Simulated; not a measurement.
# Geometry relaxation, with input and output: C3H13AlSi (part 1 of 2)

The run: geometry relaxation of C3H13AlSi. Method and program: RKS PBE-D4/6-31G*.

It belongs to a series of runs on one base structure; here: end point A relaxed.

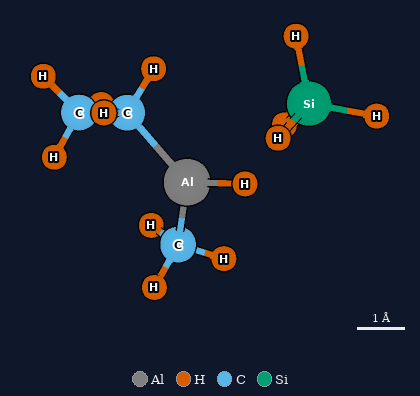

The starting structure (ball-and-stick view, seen at a tilt). Sticks mark near contacts. Bond lengths as drawn: Al–C 1.98 to 1.99 Å, Al–H 1.57 Å, C–C 1.54 Å, C–H 1.10 to 1.11 Å and H–Si 1.49 to 1.50 Å.

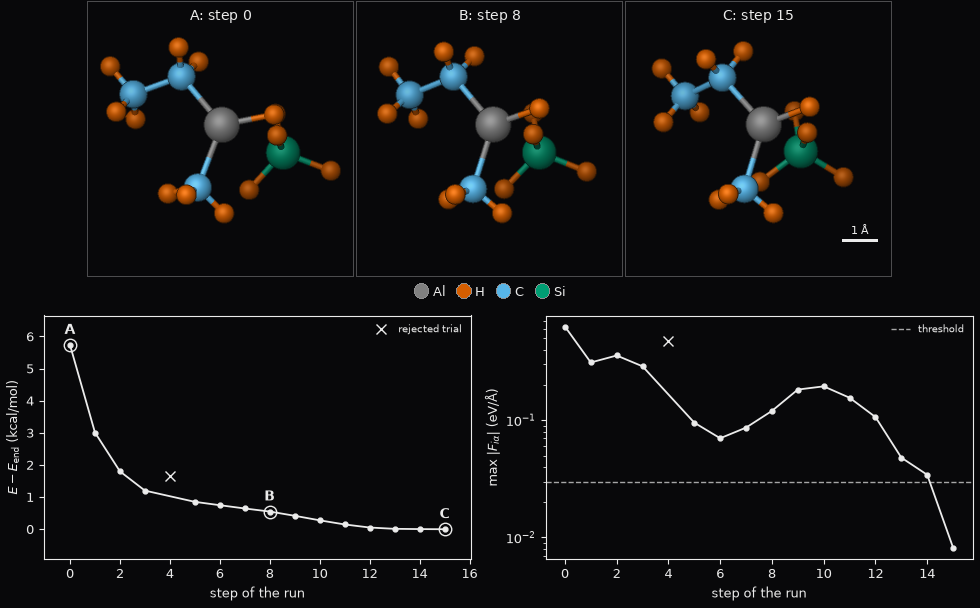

Frames of the relaxation (ball-and-stick view, seen at a tilt) above the curves, on which the letters mark them (the first geometry is step 0 here and step 1 in the log).

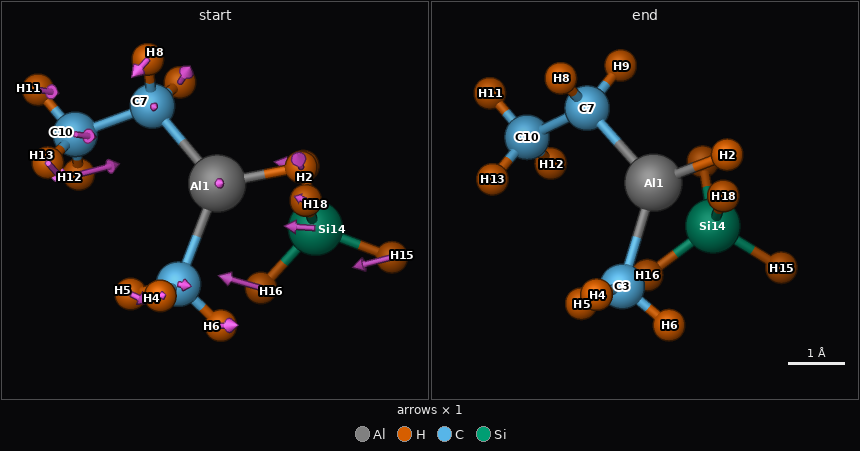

Before (left) and after (right) the relaxation, at one scale (ball-and-stick view, seen at a tilt). The pink arrows give the displacements, at true length. The atom that moves furthest after the best rigid fit is H12 (0.95 Å). Largest moves by element: H 0.95 Å, C 0.60 Å, Si 0.59 Å, Al 0.20 Å. Distances before and after: Al1–H2 1.574 → 1.617 Å, Si14–H18 1.486 → 1.514 Å, Al1–C7 1.985 → 1.989 Å. Among the angles that change: Al1–C3–H4 114.2° → 110.3°, Al1–C7–H8 110.2° → 106.4°, Al1–C7–C10 113.5° → 116.5°. After 15 geometry steps the energy has fallen by 5.74 kcal/mol. Largest force component: 0.63 eV/Å at the start, 0.0082 eV/Å at the end. The line search rejected the trial step at point 4 (counted from 0) and went back. (Atoms are counted from 1 in the order of the input.)

These pictures come from the run below.

The input
```yaml
crystal:
  periodic: [false, false, false]
  atoms:
    - { symbol: Al, position_ang: [0.016249, -0.368731, -0.010827] }
    - { symbol: H, position_ang: [-0.002469, -0.455182, 1.560261] }
    - { symbol: C, position_ang: [1.738262, -0.211408, -0.969044] }
    - { symbol: H, position_ang: [2.212584, -1.179357, -1.211544] }
    - { symbol: H, position_ang: [1.600898, 0.328526, -1.92401] }
    - { symbol: H, position_ang: [2.469789, 0.355431, -0.364727] }
    - { symbol: C, position_ang: [-1.687802, -0.235037, -1.020484] }
    - { symbol: H, position_ang: [-2.286945, -1.157213, -0.885044] }
    - { symbol: H, position_ang: [-2.303354, 0.564941, -0.560102] }
    - { symbol: C, position_ang: [-1.491616, 0.060552, -2.52272] }
    - { symbol: H, position_ang: [-2.440214, 0.041132, -3.092316] }
    - { symbol: H, position_ang: [-1.04507, 1.05915, -2.673718] }
    - { symbol: H, position_ang: [-0.810118, -0.666901, -3.001544] }
    - { symbol: Si, position_ang: [0.119651, 2.89529, 1.279695] }
    - { symbol: H, position_ang: [0.752862, 3.37623, 2.541466] }
    - { symbol: H, position_ang: [0.944891, 3.304449, 0.101896] }
    - { symbol: H, position_ang: [-1.261687, 3.445599, 1.139465] }
    - { symbol: H, position_ang: [0.042188, 1.41273, 1.344697] }
basis:
  gaussian: { orbitals: "6-31G*" }
hamiltonian:
  xc: pbe
  dispersion: d4
relax:
  f_tol: 0.03
  max_steps: 50
```

Launch command:
```bash
dft run input.yaml --threads 4 --pin off --max-ram 5120MiB --backend cpu --events-out ev --progress --plain --runs-dir out
```

What the program printed
```
The last accepted step is kept in [file] (removed where the run ends without a failure and the disk answers)
Engine: dft, aarch64-unknown-linux-gnu
Functional definition: PBE
  parameter kappa = 0.804
  parameter beta = 0.06672455060314922
  exchange = pbe_x(kappa = kappa, mu = beta*pi^2/3)
  correlation = pbe_c(beta = beta)
1499 factors; their error is unknown
mean field evaluation 1: about -17768.1412 eV, gradient 7.7e1 eV
mean field evaluation 2: about -17744.5535 eV, gradient 1.1e2 eV
mean field evaluation 4: about -17782.7168 eV, gradient 5.7e0 eV
mean field evaluation 8: about -17782.8161 eV, gradient 3.5e-1 eV
mean field evaluation 16: about -17782.7215 eV, gradient 4.5e-4 eV
mean field -17782.72152130 eV, -653.5029623461 hartree, gradient 2.8e-5 eV, S^2 0.000000; 0 other end points of the search recorded, 0 dependent functions left out
the calculation of the forces begins
reference -17782.72156839 eV, -653.5029640768 hartree; 29, 29 occupied and 80, 80 virtual orbitals, 1499 factors
relax step   1: F+E_penalty+E_count = -17783.06783416 eV  Δ(F+E_penalty+E_count) = +0.000e0 eV  max|allowed force component| = 6.314e-1 eV/Å  Δτ_max = 0.0000 Å  (28 SCF iters, accepted)
these checks for a lower state are left out or cut short: starts, cluster_reference, orbital_swaps, neighbouring_geometries, increment
1499 factors; their error is unknown
mean field -17782.84304330 eV, -653.5074281972 hartree, gradient 1.8e-5 eV, S^2 0.000000; 0 other end points of the search recorded, 0 dependent functions left out
[... from here on the field's lines of each further geometry are left out, up to the last ...]
relax step   2: F+E_penalty+E_count = -17783.18600168 eV  Δ(F+E_penalty+E_count) = -1.182e-1 eV  max|allowed force component| = 3.116e-1 eV/Å  Δτ_max = 0.1948 Å  (28 SCF iters, accepted)
relax step   3: F+E_penalty+E_count = -17783.23842362 eV  Δ(F+E_penalty+E_count) = -5.242e-2 eV  max|allowed force component| = 3.575e-1 eV/Å  Δτ_max = 0.1933 Å  (27 SCF iters, accepted)
relax step   4: F+E_penalty+E_count = -17783.26441098 eV  Δ(F+E_penalty+E_count) = -2.599e-2 eV  max|allowed force component| = 2.889e-1 eV/Å  Δτ_max = 0.1997 Å  (28 SCF iters, accepted)
relax step   5: F+E_penalty+E_count = -17783.24492798 eV  Δ(F+E_penalty+E_count) = +1.948e-2 eV  max|allowed force component| = 4.781e-1 eV/Å  Δτ_max = 0.2000 Å  (27 SCF iters, rejected (line search))
relax step   6: F+E_penalty+E_count = -17783.27957170 eV  Δ(F+E_penalty+E_count) = -1.516e-2 eV  max|allowed force component| = 9.546e-2 eV/Å  Δτ_max = 0.0959 Å  (28 SCF iters, accepted)
relax step   7: F+E_penalty+E_count = -17783.28412592 eV  Δ(F+E_penalty+E_count) = -4.554e-3 eV  max|allowed force component| = 7.028e-2 eV/Å  Δτ_max = 0.0726 Å  (28 SCF iters, accepted)
relax step   8: F+E_penalty+E_count = -17783.28854126 eV  Δ(F+E_penalty+E_count) = -4.415e-3 eV  max|allowed force component| = 8.666e-2 eV/Å  Δτ_max = 0.1226 Å  (27 SCF iters, accepted)
relax step   9: F+E_penalty+E_count = -17783.29269024 eV  Δ(F+E_penalty+E_count) = -4.149e-3 eV  max|allowed force component| = 1.203e-1 eV/Å  Δτ_max = 0.1035 Å  (27 SCF iters, accepted)
relax step  10: F+E_penalty+E_count = -17783.29841692 eV  Δ(F+E_penalty+E_count) = -5.727e-3 eV  max|allowed force component| = 1.830e-1 eV/Å  Δτ_max = 0.1231 Å  (27 SCF iters, accepted)
relax step  11: F+E_penalty+E_count = -17783.30453336 eV  Δ(F+E_penalty+E_count) = -6.116e-3 eV  max|allowed force component| = 1.949e-1 eV/Å  Δτ_max = 0.1375 Å  (27 SCF iters, accepted)
relax step  12: F+E_penalty+E_count = -17783.31010948 eV  Δ(F+E_penalty+E_count) = -5.576e-3 eV  max|allowed force component| = 1.558e-1 eV/Å  Δτ_max = 0.1132 Å  (27 SCF iters, accepted)
relax step  13: F+E_penalty+E_count = -17783.31424933 eV  Δ(F+E_penalty+E_count) = -4.140e-3 eV  max|allowed force component| = 1.067e-1 eV/Å  Δτ_max = 0.0986 Å  (28 SCF iters, accepted)
relax step  14: F+E_penalty+E_count = -17783.31601720 eV  Δ(F+E_penalty+E_count) = -1.768e-3 eV  max|allowed force component| = 4.803e-2 eV/Å  Δτ_max = 0.0636 Å  (28 SCF iters, accepted)
relax step  15: F+E_penalty+E_count = -17783.31636431 eV  Δ(F+E_penalty+E_count) = -3.471e-4 eV  max|allowed force component| = 3.428e-2 eV/Å  Δτ_max = 0.0402 Å  (28 SCF iters, accepted)
the calculation of the forces begins
reference -17782.94609581 eV, -653.5112153072 hartree; 29, 29 occupied and 80, 80 virtual orbitals, 1499 factors
relax step  16: F+E_penalty+E_count = -17783.31656875 eV  Δ(F+E_penalty+E_count) = -2.044e-4 eV  max|allowed force component| = 8.186e-3 eV/Å  Δτ_max = 0.0091 Å  (22 SCF iters, accepted)
1499 factors; their error is unknown
mean field evaluation 128: about -17782.5358 eV, gradient 1.2e1 eV
mean field -17782.94604788 eV, -653.5112135458 hartree, gradient 1.5e-5 eV, S^2 0.000000; 1 other end points of the search recorded, 0 dependent functions left out
the calculation of the forces begins
reference -17782.94609581 eV, -653.5112153072 hartree; 29, 29 occupied and 80, 80 virtual orbitals, 1499 factors
Total energy: -17783.31661668 eV, -653.5248316980 hartree
Atom 0 at     0.067277    -0.513167     0.119268 Å, force    -0.000484     0.002985    -0.003676 eV/Å
Atom 1 at    -0.022928    -1.161250     1.597845 Å, force    -0.000435     0.000518    -0.000729 eV/Å
Atom 2 at     1.844534    -0.272438    -0.720121 Å, force    -0.000740    -0.000352    -0.001281 eV/Å
Atom 3 at     2.228124    -1.241293    -1.093743 Å, force    -0.000587     0.000923     0.001506 eV/Å
Atom 4 at     1.821999     0.415162    -1.584143 Å, force     0.000301    -0.001099     0.002496 eV/Å
Atom 5 at     2.599346     0.103524    -0.006136 Å, force     0.000727    -0.000248    -0.000714 eV/Å
Atom 6 at    -1.609839    -0.313310    -0.931819 Å, force     0.008186    -0.001148     0.006913 eV/Å
Atom 7 at    -1.924235    -1.338709    -1.219833 Å, force    -0.003130    -0.005511    -0.001879 eV/Å
Atom 8 at    -2.419775     0.042833    -0.265245 Å, force    -0.004920     0.002146     0.002734 eV/Å
Atom 9 at    -1.529171     0.566022    -2.193299 Å, force    -0.006562     0.002042    -0.005958 eV/Å
Atom 10 at    -2.476005     0.574047    -2.766062 Å, force    -0.000151    -0.002215     0.000969 eV/Å
Atom 11 at    -1.297370     1.619091    -1.948768 Å, force     0.001375     0.006456     0.004388 eV/Å
Atom 12 at    -0.735686     0.222302    -2.880393 Å, force     0.005930    -0.003225    -0.004413 eV/Å
Atom 13 at     0.005962     2.799473     0.708796 Å, force    -0.004525    -0.003462     0.001628 eV/Å
Atom 14 at     0.776429     3.519604     1.768647 Å, force    -0.000076     0.004264     0.001138 eV/Å
Atom 15 at     0.698542     2.892189    -0.610160 Å, force     0.002034     0.001122    -0.003475 eV/Å
Atom 16 at    -1.397074     3.306214     0.617469 Å, force     0.001940     0.002194     0.001246 eV/Å
Atom 17 at    -0.062029     1.349906     1.139096 Å, force     0.001118    -0.005389    -0.000896 eV/Å
Dipole moment:     0.003499     0.367899    -0.071344 e Å
```

Trajectory as extended XYZ (Å, eV, eV/Å), 12 of the 16 frames kept, from step=1 to step=16
```
18
Properties=species:S:1:pos:R:3:forces:R:3 step=1 energy=-17783.06783
Al    0.0162   -0.3687   -0.0108    0.0186   0.1825  -0.3704
H    -0.0025   -0.4552    1.5603   -0.0233  -0.6314   0.5012
C     1.7383   -0.2114   -0.9690    0.0157   0.0921   0.0166
H     2.2126   -1.1794   -1.2115   -0.0360  -0.0334   0.0163
H     1.6009    0.3285   -1.9240    0.0341  -0.0288   0.0123
H     2.4698    0.3554   -0.3647    0.0257  -0.0201  -0.0174
C    -1.6878   -0.2350   -1.0205   -0.0174   0.0735  -0.0744
H    -2.2869   -1.1572   -0.8850    0.0270  -0.0261   0.0158
H    -2.3034    0.5649   -0.5601   -0.0239  -0.0392   0.0135
C    -1.4916    0.0606   -2.5227    0.0008  -0.0298   0.0246
H    -2.4402    0.0411   -3.0923   -0.0069   0.0034   0.0323
H    -1.0451    1.0592   -2.6737    0.0238   0.0076  -0.0320
H    -0.8101   -0.6669   -3.0015   -0.0357   0.0150   0.0033
Si    0.1197    2.8953    1.2797    0.0102   0.4885  -0.1471
H     0.7529    3.3762    2.5415    0.0399   0.0427   0.0821
H     0.9449    3.3044    0.1019    0.0323   0.0363  -0.0381
H    -1.2617    3.4456    1.1395   -0.0634   0.0479   0.0083
H     0.0422    1.4127    1.3447   -0.0214  -0.1808  -0.0470
18
Properties=species:S:1:pos:R:3:forces:R:3 step=2 energy=-17783.18600
Al    0.0174   -0.3699   -0.0040    0.0117   0.0324   0.0803
H    -0.0067   -0.6485    1.5841   -0.0079  -0.3116  -0.0064
C     1.7398   -0.2077   -0.9636    0.0041   0.1151   0.0159
H     2.2013   -1.1822   -1.2067   -0.0385  -0.0349   0.0359
H     1.6081    0.3298   -1.9203    0.0256  -0.0086   0.0114
H     2.4808    0.3506   -0.3633    0.0316  -0.0194  -0.0143
C    -1.6847   -0.2324   -1.0204    0.0017   0.0941  -0.0321
H    -2.2744   -1.1615   -0.8870    0.0407  -0.0248   0.0217
H    -2.3097    0.5574   -0.5557   -0.0309  -0.0229  -0.0098
C    -1.4928    0.0655   -2.5222   -0.0117  -0.0037   0.0286
H    -2.4450    0.0486   -3.0854   -0.0088   0.0090   0.0173
H    -1.0425    1.0621   -2.6779    0.0125   0.0014  -0.0158
H    -0.8177   -0.6642   -3.0054   -0.0212  -0.0005   0.0052
Si    0.1194    2.9472    1.2668    0.0092   0.1536  -0.0488
H     0.7545    3.4012    2.5421    0.0061   0.0357  -0.0004
H     0.9520    3.3412    0.0890    0.0006   0.0571  -0.0169
H    -1.2714    3.4800    1.1388   -0.0084   0.0540  -0.0081
H     0.0398    1.4529    1.3225   -0.0164  -0.1261  -0.0636
```

Time and hardware: the PBE-D4/6-31G* relaxation behind this (18 atoms in its input) took 31 s of wall time on 4 threads of Arm Neoverse V1, with a peak memory of 0.17 GiB. The host was shared, so the time is rough. The program was a development build.
